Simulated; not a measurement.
**PtS$_{2}$ (slab): density, localisation and related maps**

Input file:

```
crystal:
  lattice:
    - [3.4282869062, 0.0, 0.0]
    - [-1.7141434531, 2.9689835522, 0.0]
    - [0.0, 0.0, 23.1700237591]
  atoms:
    - { symbol: Pt, position: [0.0, 0.0, 0.2553949017] }
    - { symbol: S, position: [0.3333333333, 0.6666666667, 0.316573343] }
    - { symbol: S, position: [0.3333333333, 0.6666666667, 0.1942164603] }
    - { symbol: Pt, position: [1.5555555556, 0.4444444444, 0.5270826628] }
    - { symbol: S, position: [1.2222222222, -0.2222222222, 0.5882611041] }
    - { symbol: S, position: [1.2222222222, -0.2222222222, 0.4659042214] }
basis:
  ecutwfc: 420
kpoints:
  mp_grid: { grid: [12, 12, 1] }
hamiltonian:
  xc: pbe
  dispersion: d3bj
scf:
  occupations: { method: gaussian, width: 0.1 }
output:
  forces: true
  eigenvalues: true
  write_density: true
  write_potential: true
  elf: true
  volumetric_format: npy
efield:
  axis: 3
  dipole_correction: true
  ramp_width: 0.04
```

Run with:

```sh
dft run input.yaml --threads 1 --pin off --max-ram 3072MiB --backend cpu --events-out ev --progress --plain --runs-dir out
```

Not relaxed (largest force 0.4 eV/Å).

Level of theory: DFT PBE+D3(BJ), scalar-relativistic, plane waves, PAW.

Core electrons are frozen (PAW), and the valence fields are smoothed inside the atomic spheres.

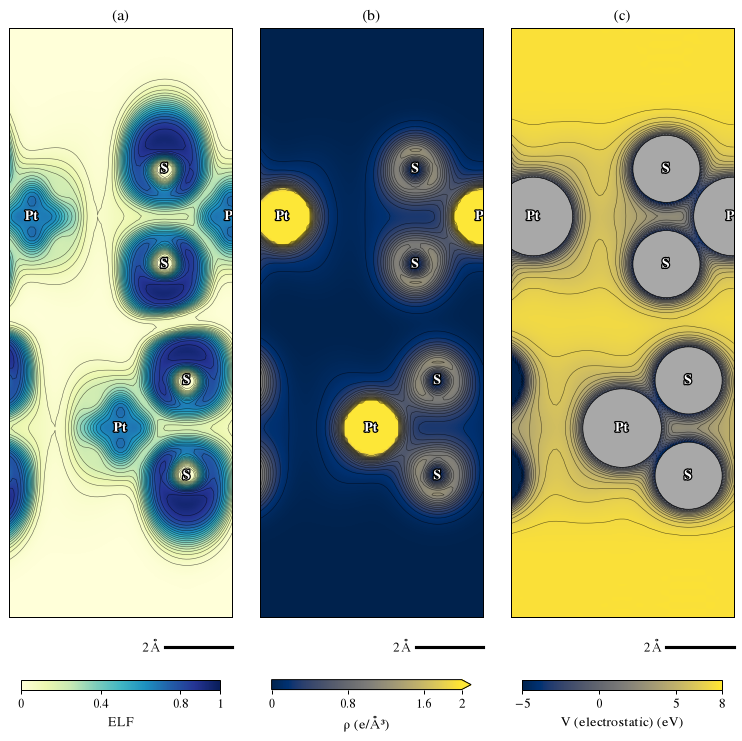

Figure 1. (a) electron localisation function; (b) valence electron density; (c) electrostatic potential (local pseudopotential plus Hartree) felt by an electron on the (110) plane of the calculation cell, a cut from vacuum to vacuum. Grey discs cover the atomic cores in the potential map.

Interpret the plot.

- The plane passes through Pt and S nuclei.
- Pt–S (2.43 Å): ρ is about 0.61 e/Å³ halfway; the ELF peaks at about 0.85 in the valence shell of S, 0.8 Å from its nucleus, and is about 0.40 at the midpoint.
- The density dies away to nearly zero in the vacuum.
- The features right at Pt lie inside the PAW spheres, where the map follows smoothed inner orbitals and isn't to be read closely.
- Outside the cores the potential energy rises away from the atoms and is highest in the vacuum; its zero is arbitrary.

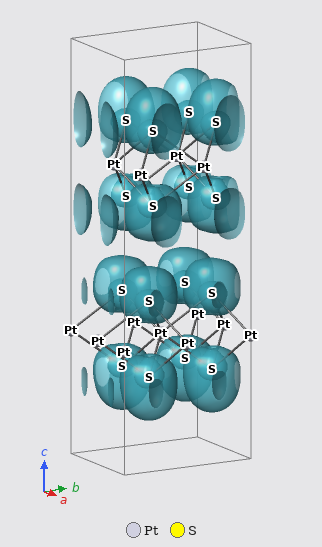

Figure 2. Isosurface of the ELF at 0.7 (cyan), seen slightly off an axis. Core shells and regions of very low density are left out. Sticks mark near contacts.

Describe the localisation domains.

At this value the surface marks out four regions wrapped around S (the valence shell of each), counted in one cell of 6 atoms. Counts are for one cell; the picture repeats the cell along the surface.

Metal or insulator at this level of theory?

It is metallic or semimetallic at this level of theory: no gap opens.

Time and hardware: the PBE+D3(BJ) single point behind this (6 atoms in its input) took 36 s (wall time) on one thread of Arm Neoverse V1, with a peak memory of 0.54 GiB. The host was shared with other jobs. The program was a development build.
